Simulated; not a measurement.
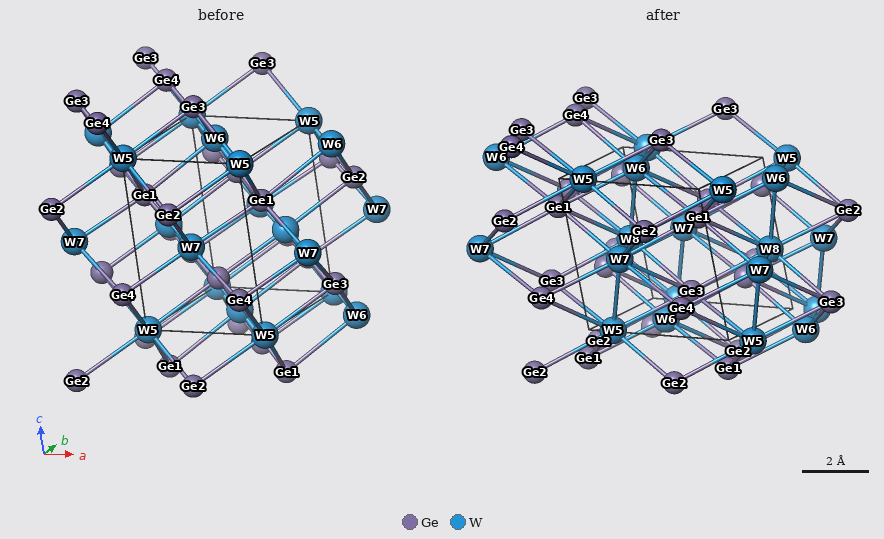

The structure of crystalline GeW (a generated structure, set up in P1) (coarse preliminary run) before (left) and after (right) a relaxation, at one scale.

Style: ball-and-stick. Shown: the cell of the calculation, slightly off an axis.

Theory: DFT PBE, scalar-relativistic, plane waves, PAW.

Input file:
```yaml
crystal:
  lattice:
    - [0.0246912348, 2.6813749287, 2.5888270869]
    - [5.2124063921, 2.5849959267, -2.4430656153]
    - [-5.1913961141, 2.5146031791, -2.4714378069]
  atoms:
    - { symbol: Ge, position: [-0.0006744581, 0.234830173, 0.7292197196] }
    - { symbol: Ge, position: [0.4963089602, 0.7431583049, 0.7520749341] }
    - { symbol: Ge, position: [0.5172913306, 0.2554252788, 0.2549597903] }
    - { symbol: Ge, position: [-0.0152420241, 0.7680577993, 0.2630311598] }
    - { symbol: W, position: [0.0119710256, 0.0005057499, 1.001612561] }
    - { symbol: W, position: [0.501190679, 0.5042683531, 1.0072703378] }
    - { symbol: W, position: [0.4825184451, 0.0063070021, 0.4971333995] }
    - { symbol: W, position: [0.0066360416, 0.4874473388, 0.4946980979] }
basis:
  ecutwfc: 420
kpoints:
  mp_grid: { grid: [6, 4, 4] }
hamiltonian:
  xc: pbe
scf:
  occupations: { method: gaussian, width: 0.2 }
  lower_state_search: "off"
output:
  forces: true
  stress: true
  eigenvalues: true
relax:
  adjacent_minimum: "off"
  f_tol: 0.025
  max_steps: 60
  cell: { stress_tol: 0.25 }
```

Command:
```bash
dft run input.yaml --threads 1 --pin off --max-ram 2048MiB --backend cpu --events-out ev --progress --plain --runs-dir out
```

Question: What changed between the two?

Answer: The run was cut off at its time limit before the relaxation converged, so the last structure is only a point on the way. The atom that moves furthest relative to the cell is W6 (0.83 Å roughly along −a). Largest moves by element: W 0.83 Å, Ge 0.78 Å. The drawn cell changes as follows: a 3.727 → 4.461 Å (+19.7 %), b 6.310 → 5.655 Å (−10.4 %), c 6.275 → 5.663 Å (−9.8 %), α 111.5° → 115.7°, β 89.5° → 92.8°, γ 88.2° → 87.3°; the volume changes by −6.4 %. Some distances before and after: W6–W8 3.692 → 2.690 Å, W5–W6 3.586 → 2.714 Å, W5–W7 3.573 → 2.704 Å, W7–W8 3.473 → 2.724 Å. New bonds form: W5–W6 (3.59 → 2.71 Å), W5–W7 (3.57 → 2.70 Å), W6–W8 (3.69 → 2.69 Å), W7–W8 (3.47 → 2.72 Å). Bond angles that change, for instance: Ge2–W6–Ge3 178.4° → 113.4°, W6–Ge2–W7 178.0° → 113.8°, Ge1–W8–Ge4 176.8° → 114.1°. The space group stays P1 (No. 1). After 6 geometry steps the energy has fallen by 532 meV per atom. The largest force component goes from 2.3 to 0.99 eV/Å. The pressure goes from 1.36 to −1.22 GPa.

The PBE cell relaxation behind this (8 atoms in its input) was stopped at its time limit after 5.5 min of wall time on one thread of Arm Neoverse V2, with a peak memory of 0.65 GiB. The host was shared, and the program was a development build.
